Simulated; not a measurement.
Run report: CH4BS, molecular dynamics (part 5 of 5)

Continued. System: CH4BS, multiplicity 2. Method: UKS PBE0/cc-pVDZ. It belongs to a series of runs on one base structure; here: dynamics from the highest image of the converged band.

Geometry of the input (Å):
```
C  -0.9051  0.6257  -0.8470
B  -0.3696  0.1266  0.3637
S  1.4958  -0.6446  0.5182
H  -0.4165  0.4724  -1.8169
H  -1.8573  1.1643  -0.8833
H  0.8878  0.0874  1.5700
H  1.1649  -1.8318  1.0952
```

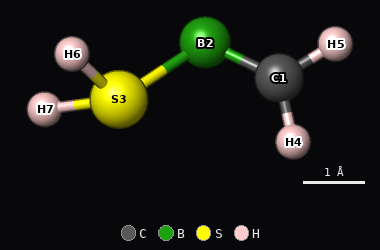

Figure 1. The geometry at step 176 of the log (ball-and-stick view, seen at a tilt; atoms are numbered from 1 in the order of the input).

Trajectory as extended XYZ, continued:
```
7
Properties=species:S:1:pos:R:3:forces:R:3 step=152 time_fs=76.0 energy=-12603.95472 temperature=523.8
C    -0.6776    0.5374   -0.8212   -0.4379   0.2799   0.8542
B    -0.3924    0.0357    0.5021   -0.3303   0.7074  -0.7170
S     1.3576   -0.5830    0.4639    0.5162  -0.1756   0.1695
H    -0.1528    0.1702   -1.7056    0.1594   0.2371  -0.2302
H    -1.4535    1.3020   -0.9774   -0.1413  -0.3865  -0.2853
H     1.9497    0.2443    1.4171   -0.2274  -0.8338  -0.2600
H     1.3652   -1.7581    1.1676    0.4613   0.1715   0.4689
7
Properties=species:S:1:pos:R:3:forces:R:3 step=154 time_fs=77.0 energy=-12603.98048 temperature=563.4
C    -0.6769    0.5419   -0.8224   -0.2923   0.0303   0.6816
B    -0.3912    0.0322    0.4983   -0.3387   0.7433  -0.6039
S     1.3556   -0.5826    0.4663    0.6404  -0.1976  -0.0003
H    -0.1896    0.1586   -1.7265    0.1801   0.2676  -0.0743
H    -1.4510    1.3009   -0.9764   -0.2779  -0.2279  -0.2497
H     1.9784    0.2197    1.4130   -0.2549  -0.6421  -0.2256
H     1.4141   -1.7502    1.1705    0.3432   0.0265   0.4721
7
Properties=species:S:1:pos:R:3:forces:R:3 step=156 time_fs=78.0 energy=-12603.99644 temperature=587.9
C    -0.6764    0.5464   -0.8230   -0.1459  -0.2317   0.3804
B    -0.3904    0.0295    0.4939   -0.3430   0.7619  -0.4468
S     1.3537   -0.5822    0.4687    0.7349  -0.3639  -0.1762
H    -0.2248    0.1496   -1.7481    0.1788   0.3229   0.1539
H    -1.4511    1.2977   -0.9778   -0.3981  -0.0731  -0.1984
H     2.0047    0.1890    1.4068   -0.2289  -0.3586  -0.1200
H     1.4663   -1.7419    1.1779    0.2022  -0.0575   0.4070
7
Properties=species:S:1:pos:R:3:forces:R:3 step=158 time_fs=79.0 energy=-12603.99330 temperature=582.9
C    -0.6760    0.5508   -0.8234   -0.0867  -0.4262   0.0300
B    -0.3898    0.0273    0.4891   -0.3454   0.7666  -0.2567
S     1.3521   -0.5820    0.4711    0.8156  -0.6524  -0.3326
H    -0.2582    0.1438   -1.7682    0.1933   0.3739   0.3771
H    -1.4550    1.2937   -0.9811   -0.4501   0.0257  -0.1260
H     2.0288    0.1549    1.3995   -0.1597  -0.0165   0.0343
H     1.5205   -1.7341    1.1891    0.0330  -0.0710   0.2739
7
Properties=species:S:1:pos:R:3:forces:R:3 step=160 time_fs=80.0 energy=-12603.96723 temperature=542.6
C    -0.6756    0.5548   -0.8237   -0.1638  -0.4995  -0.2923
B    -0.3895    0.0259    0.4841   -0.3474   0.7609  -0.0478
S     1.3507   -0.5820    0.4733    0.9089  -0.9967  -0.4443
H    -0.2898    0.1414   -1.7848    0.2448   0.3940   0.5264
H    -1.4632    1.2899   -0.9855   -0.4045   0.0396  -0.0312
H     2.0514    0.1207    1.3925   -0.0748   0.3336   0.1960
H     1.5749   -1.7270    1.2029   -0.1632  -0.0319   0.0932
7
Properties=species:S:1:pos:R:3:forces:R:3 step=162 time_fs=81.0 energy=-12603.92123 temperature=471.7
C    -0.6755    0.5584   -0.8242   -0.3688  -0.4480  -0.5247
B    -0.3896    0.0252    0.4791   -0.3498   0.7479   0.1628
S     1.3496   -0.5823    0.4754    1.0454  -1.3064  -0.4852
H    -0.3189    0.1428   -1.7964    0.3361   0.3679   0.5598
H    -1.4751    1.2864   -0.9903   -0.2715  -0.0212   0.0787
H     2.0732    0.0896    1.3874   -0.0169   0.6333   0.3101
H     1.6277   -1.7201    1.2176   -0.3745   0.0264  -0.1016
7
Properties=species:S:1:pos:R:3:forces:R:3 step=164 time_fs=82.0 energy=-12603.86364 temperature=382.8
C    -0.6756    0.5617   -0.8252   -0.6466  -0.3122  -0.6266
B    -0.3899    0.0251    0.4742   -0.3528   0.7302   0.3574
S     1.3488   -0.5830    0.4774    1.2472  -1.5045  -0.4370
H    -0.3449    0.1478   -1.8027    0.4570   0.2943   0.4659
H    -1.4897    1.2827   -0.9943   -0.0953  -0.1161   0.1884
H     2.0949    0.0646    1.3852   -0.0279   0.8357   0.3287
H     1.6770   -1.7131    1.2313   -0.5816   0.0727  -0.2768
7
Properties=species:S:1:pos:R:3:forces:R:3 step=166 time_fs=83.0 energy=-12603.80470 temperature=291.8
C    -0.6762    0.5647   -0.8267   -0.9234  -0.1524  -0.5867
B    -0.3906    0.0257    0.4696   -0.3548   0.7088   0.5195
S     1.3484   -0.5841    0.4792    1.5096  -1.5556  -0.3064
H    -0.3665    0.1555   -1.8046    0.5901   0.1852   0.2648
H    -1.5052    1.2780   -0.9965    0.0678  -0.1974   0.2790
H     2.1162    0.0474    1.3860   -0.1252   0.9232   0.2375
H     1.7207   -1.7053    1.2424   -0.7642   0.0882  -0.4076
7
Properties=species:S:1:pos:R:3:forces:R:3 step=168 time_fs=84.0 energy=-12603.75408 temperature=213.7
C    -0.6776    0.5676   -0.8286   -1.1311  -0.0280  -0.4346
B    -0.3916    0.0269    0.4655   -0.3533   0.6835   0.6371
S     1.3485   -0.5857    0.4810    1.7952  -1.4664  -0.1315
H    -0.3824    0.1649   -1.8040    0.7125   0.0665   0.0116
H    -1.5200    1.2713   -0.9961    0.1719  -0.2309   0.3346
H     2.1363    0.0391    1.3891   -0.2897   0.9099   0.0629
H     1.7572   -1.6967    1.2497   -0.9056   0.0655  -0.4801
7
Properties=species:S:1:pos:R:3:forces:R:3 step=170 time_fs=85.0 energy=-12603.72064 temperature=162.2
C    -0.6799    0.5705   -0.8308   -1.2202   0.0120  -0.2415
B    -0.3929    0.0287    0.4620   -0.3451   0.6528   0.7039
S     1.3490   -0.5877    0.4827    2.0466  -1.2670   0.0322
H    -0.3915    0.1750   -1.8033    0.7981  -0.0251  -0.2087
H    -1.5333    1.2625   -0.9925    0.1924  -0.2026   0.3459
H     2.1536    0.0394    1.3928   -0.4777   0.8266  -0.1436
H     1.7849   -1.6876    1.2524   -0.9942   0.0033  -0.4882
7
Properties=species:S:1:pos:R:3:forces:R:3 step=172 time_fs=86.0 energy=-12603.71162 temperature=148.3
C    -0.6831    0.5734   -0.8333   -1.1659  -0.0603  -0.0935
B    -0.3945    0.0311    0.4591   -0.3280   0.6151   0.7194
S     1.3502   -0.5901    0.4844    2.2092  -0.9886   0.1337
H    -0.3931    0.1850   -1.8045    0.8221  -0.0549  -0.3085
H    -1.5447    1.2518   -0.9856    0.1280  -0.1176   0.3111
H     2.1664    0.0476    1.3951   -0.6426   0.7044  -0.3319
H     1.8033   -1.6784    1.2504   -1.0228  -0.0981  -0.4303
7
Properties=species:S:1:pos:R:3:forces:R:3 step=174 time_fs=87.0 energy=-12603.72918 temperature=175.3
C    -0.6873    0.5762   -0.8359   -0.9768  -0.2374  -0.0445
B    -0.3964    0.0340    0.4568   -0.3014   0.5699   0.6870
S     1.3521   -0.5928    0.4862    2.2473  -0.6568   0.1400
H    -0.3868    0.1944   -1.8086    0.7698  -0.0083  -0.2430
H    -1.5550    1.2399   -0.9757    0.0013   0.0027   0.2363
H     2.1730    0.0625    1.3943   -0.7515   0.5659  -0.4670
H     1.8118   -1.6702    1.2444   -0.9887  -0.2361  -0.3088
7
Properties=species:S:1:pos:R:3:forces:R:3 step=176 time_fs=88.0 energy=-12603.76832 temperature=235.6
C    -0.6923    0.5789   -0.8384   -0.7011  -0.4690  -0.0849
B    -0.3986    0.0375    0.4551   -0.2664   0.5182   0.6123
S     1.3546   -0.5957    0.4880    2.1490  -0.2968   0.0409
H    -0.3732    0.2038   -1.8148    0.6445   0.0987  -0.0390
H    -1.5653    1.2281   -0.9636   -0.1422   0.1231   0.1341
H     2.1725    0.0828    1.3890   -0.7873   0.4259  -0.5303
H     1.8109   -1.6642    1.2354   -0.8964  -0.4001  -0.1331
7
Properties=species:S:1:pos:R:3:forces:R:3 step=178 time_fs=89.0 energy=-12603.82014 temperature=315.6
C    -0.6978    0.5811   -0.8411   -0.4185  -0.6786  -0.1537
B    -0.4010    0.0414    0.4540   -0.2256   0.4623   0.5027
S     1.3578   -0.5987    0.4898    1.9260   0.0530  -0.1513
H    -0.3534    0.2142   -1.8215    0.4679   0.2280   0.2213
H    -1.5769    1.2175   -0.9502   -0.2431   0.2031   0.0205
H     2.1645    0.1073    1.3787   -0.7452   0.2954  -0.5139
H     1.8015   -1.6621    1.2252   -0.7614  -0.5632   0.0744
7
Properties=species:S:1:pos:R:3:forces:R:3 step=180 time_fs=90.0 energy=-12603.87684 temperature=403.2
C    -0.7037    0.5828   -0.8439   -0.2106  -0.7982  -0.1787
B    -0.4036    0.0457    0.4533   -0.1818   0.4045   0.3670
S     1.3615   -0.6017    0.4915    1.6096   0.3343  -0.4026
H    -0.3292    0.2267   -1.8260    0.2731   0.3394   0.4459
H    -1.5908    1.2087   -0.9367   -0.2513   0.2131  -0.0909
H     2.1494    0.1345    1.3635   -0.6289   0.1845  -0.4171
H     1.7848   -1.6653    1.2157   -0.6100  -0.6775   0.2764
7
Properties=species:S:1:pos:R:3:forces:R:3 step=182 time_fs=91.0 energy=-12603.93264 temperature=489.4
C    -0.7097    0.5839   -0.8468   -0.1243  -0.7986  -0.1080
B    -0.4064    0.0504    0.4530   -0.1375   0.3463   0.2159
S     1.3658   -0.6046    0.4932    1.2430   0.4792  -0.6644
H    -0.3023    0.2424   -1.8264    0.0946   0.4058   0.5682
H    -1.6070    1.2020   -0.9240   -0.1524   0.1502  -0.1923
H     2.1283    0.1636    1.3444   -0.4510   0.1015  -0.2475
H     1.7623   -1.6750    1.2088   -0.4725  -0.6843   0.4280
7
Properties=species:S:1:pos:R:3:forces:R:3 step=184 time_fs=92.0 energy=-12603.98112 temperature=564.2
C    -0.7158    0.5843   -0.8498   -0.1556  -0.6963   0.0776
B    -0.4093    0.0554    0.4528   -0.0940   0.2874   0.0609
S     1.3704   -0.6073    0.4946    0.8701   0.4439  -0.8867
H    -0.2746    0.2620   -1.8213   -0.0389   0.4175   0.5588
H    -1.6247    1.1966   -0.9131    0.0217   0.0413  -0.2814
H     2.1029    0.1936    1.3230   -0.2352   0.0479  -0.0251
H     1.7352   -1.6911    1.2060   -0.3681  -0.5417   0.4960
7
Properties=species:S:1:pos:R:3:forces:R:3 step=186 time_fs=93.0 energy=-12604.01441 temperature=615.6
C    -0.7221    0.5842   -0.8527   -0.2610  -0.5371   0.3626
B    -0.4123    0.0606    0.4527   -0.0515   0.2262  -0.0857
S     1.3753   -0.6099    0.4958    0.5261   0.2456  -1.0340
H    -0.2471    0.2856   -1.8110   -0.1103   0.3801   0.4238
H    -1.6421    1.1917   -0.9049    0.2098  -0.0711  -0.3573
H     2.0753    0.2241    1.3013   -0.0175   0.0117   0.2143
H     1.7045   -1.7123    1.2079   -0.2956  -0.2553   0.4764
7
Properties=species:S:1:pos:R:3:forces:R:3 step=188 time_fs=94.0 energy=-12604.02707 temperature=635.2
C    -0.7286    0.5837   -0.8554   -0.3795  -0.3743   0.6973
B    -0.4153    0.0661    0.4525   -0.0093   0.1595  -0.2120
S     1.3803   -0.6124    0.4966    0.2370  -0.0317  -1.0899
H    -0.2207    0.3128   -1.7967   -0.1195   0.3111   0.2025
H    -1.6575    1.1860   -0.9001    0.3492  -0.1480  -0.4182
H     2.0475    0.2547    1.2817    0.1614  -0.0349   0.4251
H     1.6711   -1.7359    1.2142   -0.2391   0.1183   0.3953
7
Properties=species:S:1:pos:R:3:forces:R:3 step=190 time_fs=95.0 energy=-12604.02083 temperature=625.8
C    -0.7354    0.5828   -0.8574   -0.4471  -0.2523   1.0023
B    -0.4183    0.0717    0.4522    0.0338   0.0848  -0.3074
S     1.3854   -0.6150    0.4972    0.0187  -0.2759  -1.0552
H    -0.1954    0.3430   -1.7805   -0.0891   0.2343  -0.0364
H    -1.6697    1.1790   -0.8993    0.3956  -0.1656  -0.4616
H     2.0212    0.2850    1.2660    0.2701  -0.1239   0.5666
H     1.6353   -1.7584    1.2244   -0.1821   0.4986   0.2917
7
Properties=species:S:1:pos:R:3:forces:R:3 step=192 time_fs=96.0 energy=-12604.00441 temperature=600.7
C    -0.7425    0.5818   -0.8587   -0.4064  -0.1951   1.1885
B    -0.4213    0.0774    0.4515    0.0785   0.0006  -0.3639
S     1.3905   -0.6176    0.4974   -0.1264  -0.4006  -0.9464
H    -0.1709    0.3754   -1.7646   -0.0618   0.1711  -0.2114
H    -1.6781    1.1705   -0.9029    0.3324  -0.1189  -0.4860
H     1.9974    0.3140    1.2558    0.3010  -0.2723   0.6201
H     1.5978   -1.7762    1.2373   -0.1173   0.8152   0.1990
7
Properties=species:S:1:pos:R:3:forces:R:3 step=194 time_fs=97.0 energy=-12603.98819 temperature=575.8
C    -0.7500    0.5806   -0.8590   -0.2288  -0.1959   1.1930
B    -0.4243    0.0830    0.4506    0.1239  -0.0921  -0.3776
S     1.3956   -0.6203    0.4974   -0.2117  -0.3759  -0.7937
H    -0.1471    0.4094   -1.7506   -0.0820   0.1290  -0.2627
H    -1.6834    1.1609   -0.9112    0.1740  -0.0221  -0.4912
H     1.9764    0.3404    1.2514    0.2714  -0.4678   0.5945
H     1.5592   -1.7862    1.2522   -0.0467   1.0249   0.1377
7
Properties=species:S:1:pos:R:3:forces:R:3 step=196 time_fs=98.0 energy=-12603.97927 temperature=562.0
C    -0.7576    0.5792   -0.8584    0.0559  -0.2139   1.0106
B    -0.4271    0.0886    0.4493    0.1681  -0.1903  -0.3487
S     1.4006   -0.6232    0.4970   -0.2597  -0.2216  -0.6350
H    -0.1241    0.4447   -1.7391   -0.1683   0.0983  -0.1843
H    -1.6871    1.1510   -0.9242   -0.0311   0.0916  -0.4777
H     1.9581    0.3623    1.2527    0.2119  -0.6732   0.5174
H     1.5201   -1.7864    1.2684    0.0232   1.1091   0.1176
7
Properties=species:S:1:pos:R:3:forces:R:3 step=198 time_fs=99.0 energy=-12603.98095 temperature=564.6
C    -0.7652    0.5777   -0.8570    0.3535  -0.1883   0.6926
B    -0.4298    0.0941    0.4477    0.2080  -0.2894  -0.2811
S     1.4055   -0.6261    0.4966   -0.2910   0.0196  -0.5057
H    -0.1027    0.4810   -1.7293   -0.2993   0.0615  -0.0251
H    -1.6911    1.1420   -0.9417   -0.2077   0.1753  -0.4433
H     1.9418    0.3778    1.2590    0.1521  -0.8439   0.4199
H     1.4812   -1.7762    1.2858    0.0844   1.0652   0.1427
7
Properties=species:S:1:pos:R:3:forces:R:3 step=200 time_fs=100.0 energy=-12603.99408 temperature=584.9
C    -0.7725    0.5760   -0.8550    0.5456  -0.0685   0.3124
B    -0.4323    0.0992    0.4458    0.2411  -0.3844  -0.1822
S     1.4104   -0.6290    0.4959   -0.3182   0.3006  -0.4297
H    -0.0842    0.5178   -1.7197   -0.4279   0.0065   0.1416
H    -1.6970    1.1347   -0.9634   -0.2821   0.1859  -0.3810
H     1.9269    0.3853    1.2692    0.1123  -0.9431   0.3270
H     1.4432   -1.7558    1.3046    0.1293   0.9031   0.2119
```

Key numbers:

| quantity | value |
| --- | --- |
| outcome | finished |
| mean temperature over the second half | 478 K |
| trajectory | 200 steps, 100 fs |
| ensemble | nve |
| temperature in the input | 100.0 K |
| time step | 0.5 fs |
| potential energy (last step) | −12603.9941 eV |
| mean-field energy (last step) | −12603.9941 eV |
| ⟨S²⟩ (last step) | 0.768 |
| largest force (length of the vector) (last step) | 1.004 eV/Å |
| hardware | 2 threads of AMD EPYC (Zen 5), 24 GiB of memory available, shared host |
| wall time | 2.1 min (CPU time 4.1 min) |
| peak memory | 0.17 GiB |

Notes:

So short a trajectory is not equilibrated.
